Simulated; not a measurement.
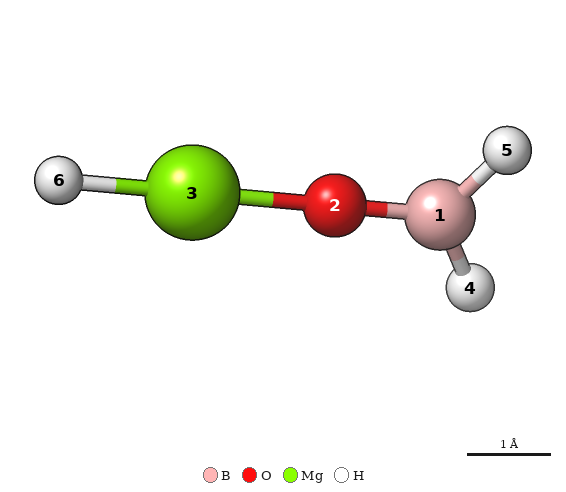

The atoms are numbered. Computed geometry: PBE0-D4/def2-TZVP optimisation. No frequency run is at hand to confirm it as a minimum.

Q: Describe the coordination of atom 3.

A: Mg3 has 2 neighbours (O2 at 1.80, H6 at 1.69 Å); the arrangement is linear.

Q: What is the geometry at O2?

A: O2 has 2 neighbours (B1 at 1.32, Mg3 at 1.80 Å); the arrangement is linear.

Q: What is the geometry at B1?

A: B1 has 3 neighbours (O2 at 1.32, H4 at 1.21, H5 at 1.21 Å); the arrangement is trigonal planar.

Timing: the PBE0-D4/def2-TZVP relaxation behind this (6 atoms in its input) took 11 s (wall time) on 2 threads of Arm Neoverse V1. The host was shared with other jobs. The program was a development build.
